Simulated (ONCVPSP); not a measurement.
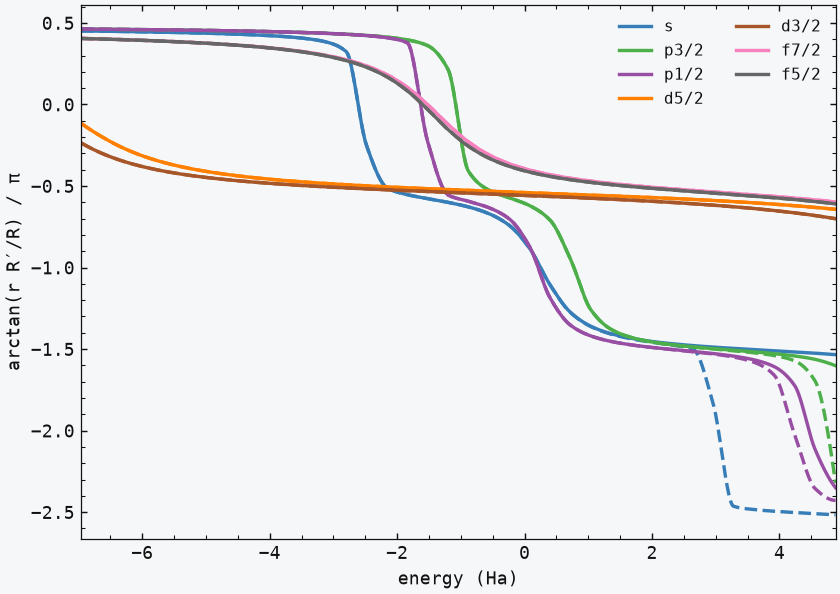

Unwrapped phase arctan(r R′/R) in units of π against energy, all-electron (solid) and pseudo (dashed); the pseudo phase is matched to the all-electron one at the reference energy. Here R(r) is the radial function.

ONCVPSP 4.0.1 input (lines: element, Z, core and valence counts, functional; n l f; lmax; l rc ep ncon nbas qcut; lloc lpopt rc5 dvloc0; l nproj debl; icmod fcfact rcfact), revPBE, fully relativistic:

```
  Md 101.00   12    6  -102130      upf
    1    0    2.00
    2    0    2.00
    2    1    6.00
    3    0    2.00
    3    1    6.00
    3    2   10.00
    4    0    2.00
    4    1    6.00
    4    2   10.00
    4    3   14.00
    5    0    2.00
    5    1    6.00
    5    2   10.00
    5    3   12.50
    6    0    2.00
    6    1    6.00
    6    2    0.50
    7    0    2.00
    3
    0    2.15    0.00    4    8    5.40
    1    2.60    0.00    3    6    6.30
    2    1.00    0.00    4    8   13.90
    3    1.20    0.00    4    9   13.30
    4    3    0.70    1.00
    0    2    3.10
    1    2    1.60
    2    2    1.60
    3    2    1.30
    1    0.40    0.00
```

Q: What does the plot say about ghosts?

A: Going away from the reference energies, the phases part by more than π/2 in: s at about 3.0 Ha (above its reference energy, pseudo phase lower, at the flagged ghost); p3/2 at about 4.8 Ha (above its reference energy, pseudo phase lower). Such a step is either a state that only one of the two atoms has or an ordinary level shifted in energy. The separate test gives: GHOST(-) flagged for s at -565.9 eV, p3/2 at -357.1 eV, p1/2 at -246.7 eV; GHOST(+) flagged for s at 82.0 eV. The bound ghosts lie below the range of the plot.

Q: List the energies at which the logarithmic derivative diverges. (There the phase passes a half-integer multiple of π.)

A: s: all-electron at -2.2 and 3.5 Ha, pseudo at -2.2, 2.6 and 4.1 Ha; p3/2: all-electron at -0.7 and 3.0 Ha, pseudo at -0.7 and 3.0 Ha; p1/2: all-electron at -1.4 and 2.2 Ha, pseudo at -1.4 and 2.2 Ha; d5/2: all-electron at -2.4 Ha, pseudo at -2.4 Ha; d3/2: all-electron at -3.4 Ha, pseudo at -3.4 Ha; f7/2: all-electron at 1.8 Ha, pseudo at 1.8 Ha; f5/2: all-electron at 1.6 Ha, pseudo at 1.6 Ha.

Time and hardware: the ONCVPSP run behind this took 12 s (wall time) on one thread (processor not recorded).
